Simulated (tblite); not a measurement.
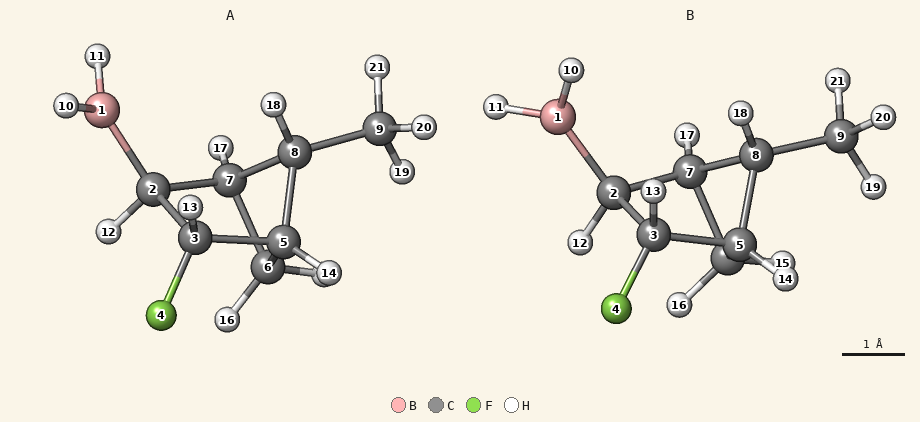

Two geometries of C$_{7}$H$_{12}$BF, drawn at one scale. One is the start of a relaxation, the other its converged end. Style: ball-and-stick. Shown at a tilt.

The calculation used GFN2-xTB geometry optimisation, gas phase (tblite). 

> Which one is relaxed?

Structure A is the relaxed one. The atom that moves furthest after the best rigid fit is H11 (1.30 Å). By element the largest moves are H 1.30 Å, F 0.19 Å, C 0.17 Å, B 0.13 Å. Some distances before and after: C2–C7 1.495 → 1.540 Å, C7–C8 1.503 → 1.544 Å, C9–H20 1.125 → 1.088 Å, C2–C3 1.517 → 1.553 Å. Among the angles between lasting bonds that change: B1–C2–H12 113.8° → 104.6°, C5–C6–H16 109.5° → 116.7°, C7–C6–H16 110.6° → 117.5°. Groups turn about B1–C2 by about 70°, C8–C9 by about 25°. After 112 geometry steps the energy has fallen by 15.5 kcal/mol. The run took 1.4 s on 1 thread of Arm Neoverse N1 (shared host).
